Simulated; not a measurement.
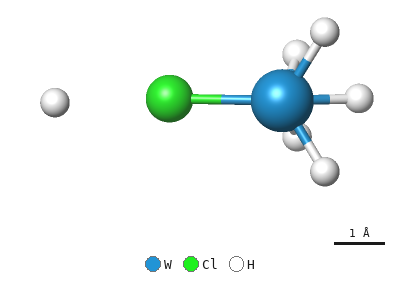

WH6Cl (multiplicity 2), before the relaxation. Style: ball-and-stick. Shown at a tilt.

The run was meant to prepare an end point of a later path (reaction) calculation, from a guessed geometry; whether the relaxed structure still is that end point isn't judged here.

Level of theory: UKS B3LYP-D4/def2-SVP.

Input
```yaml
crystal:
  periodic: [false, false, false]
  atoms:
    - { symbol: W, position_ang: [0.289783, -0.289783, 0.339672] }
    - { symbol: Cl, position_ang: [-0.377714, 0.377714, 2.506888] }
    - { symbol: H, position_ang: [1.622033, 0.393105, -0.462357] }
    - { symbol: H, position_ang: [-0.051141, 1.238379, -0.188957] }
    - { symbol: H, position_ang: [-1.238379, 0.051141, -0.188957] }
    - { symbol: H, position_ang: [-0.393105, -1.622033, -0.462357] }
    - { symbol: H, position_ang: [0.04538, -0.04538, -1.302242] }
    - { symbol: H, position_ang: [0.103143, -0.103143, 4.988309] }
magnetization:
  spin_polarized: true
  initial_magnetization: 1
basis:
  gaussian: { orbitals: def2-SVP }
hamiltonian:
  xc: b3lyp
  dispersion: d4
relax:
  f_tol: 0.03
  max_steps: 50
```

Launched with:
```bash
dft run input.yaml --threads 2 --pin off --max-ram 3072MiB --backend cpu --events-out ev --progress --plain --runs-dir out
```

Q: Predict the outcome.

A: After 7 geometry steps the energy has fallen by 4.04 kJ/mol. The largest force component goes from 0.81 to 0.0057 eV/Å. The largest move after the best rigid fit is that of H8, 0.35 Å. By element the largest moves are H 0.35 Å, Cl 0.12 Å, W 0.04 Å. Some distances before and after: W1–Cl2 2.364 → 2.304 Å, W1–H7 1.678 → 1.682 Å.

Final geometry:

```xyz
8

W     0.2795   -0.2795    0.3036
Cl   -0.4013    0.4013    2.3964
H     1.6281    0.3998   -0.4801
H    -0.0581    1.2417   -0.2468
H    -1.2417    0.0581   -0.2468
H    -0.3998   -1.6281   -0.4801
H     0.0525   -0.0525   -1.3478
H     0.1406   -0.1406    5.3317
```

After the run, drawn alike:

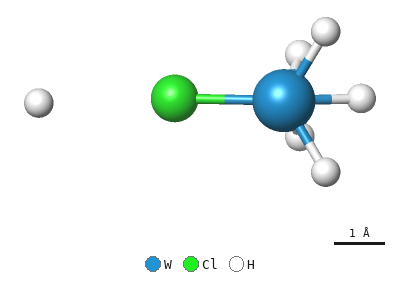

Limits of the set-up: the start holds two separate molecules, 2.6 Å apart at their closest, whose relative position is a soft coordinate.

Cost: the B3LYP-D4/def2-SVP relaxation behind this (8 atoms in its input) needed 26 s of wall time on 2 threads of Arm Neoverse V2, with a peak memory of 0.2 GiB. The host was shared, so the time is rough. The program was a development build.
